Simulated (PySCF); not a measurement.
# C₇H₁₀: NMR shielding calculation

The run: NMR shielding calculation of C₇H₁₀. Method and program: GIAO B3LYP/pcSseg-1 NMR shielding, non-relativistic, gas phase (PySCF 2.14.0).

The geometry comes from this level: GFN2-xTB. It belongs to a series of runs on one base structure; here: B3LYP/pcSseg-1; damp 0.3. Figures and captions count atoms from 1; the log counts them from 0 in places.

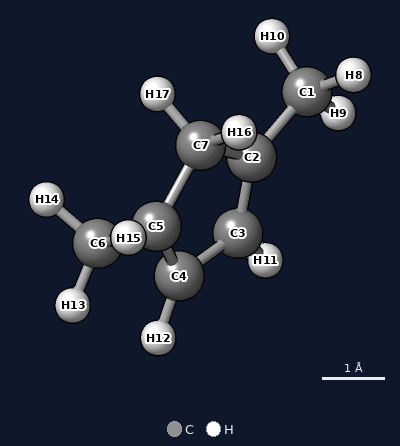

Fig. 1: The input geometry (ball-and-stick view, seen at a tilt; atoms are numbered from 1 in the order of the input).

Input file:
```
{"job": {"kind": "nmr", "xc": "B3LYP", "basis": "pcSseg-1", "pop": true, "scf": {"damp": 0.3}}, "charge": 0, "multiplicity": 1}
C     -2.589775    -0.216613     0.235379
C     -1.169129     0.174958     0.031155
C     -0.667772     1.368695    -0.320814
C      0.775685     1.288791    -0.397450
C      1.177017     0.045038    -0.093888
C      2.559539    -0.502078    -0.041783
C     -0.032938    -0.790169     0.210823
H     -2.747646    -0.570772     1.254565
H     -3.248753     0.629108     0.055811
H     -2.867673    -1.025242    -0.441347
H     -1.229176     2.264859    -0.520208
H      1.408360     2.118405    -0.660861
H      3.284161     0.268217    -0.293078
H      2.672495    -1.329418    -0.743123
H      2.786292    -0.881266     0.955177
H     -0.001766    -1.188663     1.226699
H     -0.115917    -1.641823    -0.466968
```

The first line tells a small driver script what to run in PySCF; the rest is the geometry in Å.

Launch command:
```bash
OMP_NUM_THREADS=1 python <driver script> task.json out
```

What the program printed:
```
damping 0.30 in the first 6 cycles
final grid: 132176 points
cycle   1  E = -272.6437463370  dE =  9.374e-01  |g| = 4.932e-01  |ddm| = 3.838e+00
cycle   2  E = -272.6951052598  dE = -5.136e-02  |g| = 2.561e-01  |ddm| = 7.947e-01
cycle   3  E = -272.7071386873  dE = -1.203e-02  |g| = 1.421e-01  |ddm| = 4.507e-01
cycle   4  E = -272.7100555891  dE = -2.917e-03  |g| = 9.819e-02  |ddm| = 2.677e-01
cycle   5  E = -272.7105514208  dE = -4.958e-04  |g| = 8.910e-02  |ddm| = 1.974e-01
cycle   6  E = -272.7048967222  dE =  5.655e-03  |g| = 1.707e-01  |ddm| = 2.602e-01
cycle   7  E = -272.6818818992  dE =  2.301e-02  |g| = 3.435e-01  |ddm| = 4.980e-01
cycle   8  E = -272.7126063602  dE = -3.072e-02  |g| = 1.388e-02  |ddm| = 3.256e-01
cycle   9  E = -272.7126561175  dE = -4.976e-05  |g| = 2.195e-03  |ddm| = 1.902e-02
cycle  10  E = -272.7126572507  dE = -1.133e-06  |g| = 7.280e-04  |ddm| = 2.619e-03
cycle  11  E = -272.7126573756  dE = -1.249e-07  |g| = 8.127e-05  |ddm| = 5.439e-04
cycle  12  E = -272.7126573774  dE = -1.786e-09  |g| = 1.589e-05  |ddm| = 1.072e-04
cycle  13  E = -272.7126573774  dE = -6.537e-11  |g| = 8.205e-06  |ddm| = 2.183e-05
converged SCF energy = -272.7126573774

GIAO shielding tensors (ppm)
atom      isotropic    diamagn.    paramagn.     s11        s22        s33       span
  0 C      162.048     243.373     -81.326    146.963    156.000    183.180     36.217
  1 C       29.220     262.985    -233.765    -74.345     24.624    137.382    211.728
  2 C       46.711     252.336    -205.625    -47.681     61.401    126.414    174.095
  3 C       46.687     252.344    -205.658    -47.722     61.414    126.367    174.089
  4 C       29.244     262.980    -233.736    -74.339     24.665    137.407    211.746
  5 C      162.046     243.375     -81.329    146.955    156.004    183.178     36.222
  6 C      130.206     251.423    -121.216    116.830    119.203    154.585     37.755
  7 H       29.683      28.362       1.321     25.494     28.231     35.324      9.830
  8 H       29.612      28.387       1.225     25.434     28.602     34.800      9.366
  9 H       29.681      28.349       1.332     25.495     28.225     35.323      9.828
 10 H       25.724      33.429      -7.705     24.386     24.616     28.170      3.784
 11 H       25.725      33.433      -7.708     24.383     24.617     28.173      3.790
 12 H       29.613      28.392       1.221     25.434     28.608     34.798      9.364
 13 H       29.681      28.348       1.333     25.498     28.216     35.329      9.830
 14 H       29.683      28.361       1.321     25.494     28.233     35.322      9.828
 15 H       29.229      32.254      -3.025     25.099     29.321     33.267      8.168
 16 H       29.222      32.243      -3.021     25.096     29.314     33.256      8.159
```

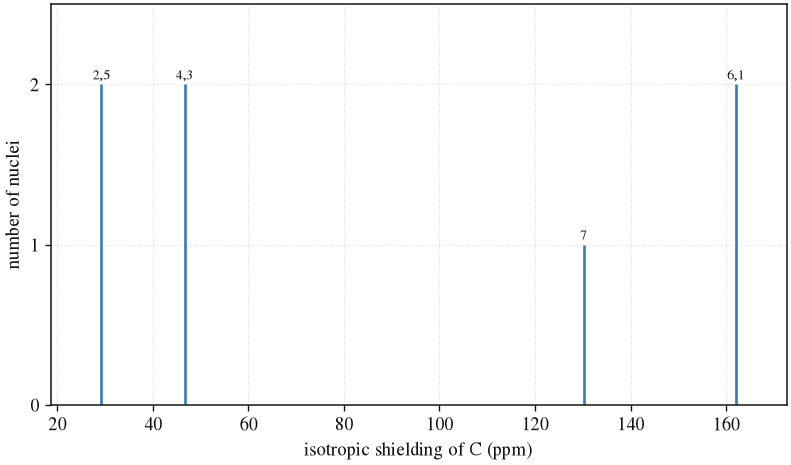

Fig. 2: Isotropic shieldings of the carbon nuclei in this fixed geometry, labelled by atom number; shielding grows to the right, so chemical shift grows to the left. The least shielded is C2 (29.2 ppm), the most shielded C1 (162.0 ppm).

Results in brief:

- outcome: converged
- total energy: −272.712657 hartree
- HOMO: −5.54 eV
- LUMO: −0.46 eV
- dipole moment: 0.75 D
- isotropic shielding, C: 29.2 to 162.0 ppm
- isotropic shielding, H: 25.7 to 29.7 ppm
- hardware: 1 CPU thread, shared host
- wall time: 44 s
- peak memory: 0.76 GiB

Remarks:

Settings chosen away from the usual ones: B3LYP/pcSseg-1; damp 0.3.

Hardware: one thread of Intel Xeon Platinum 8175M. The machine was shared with other jobs.
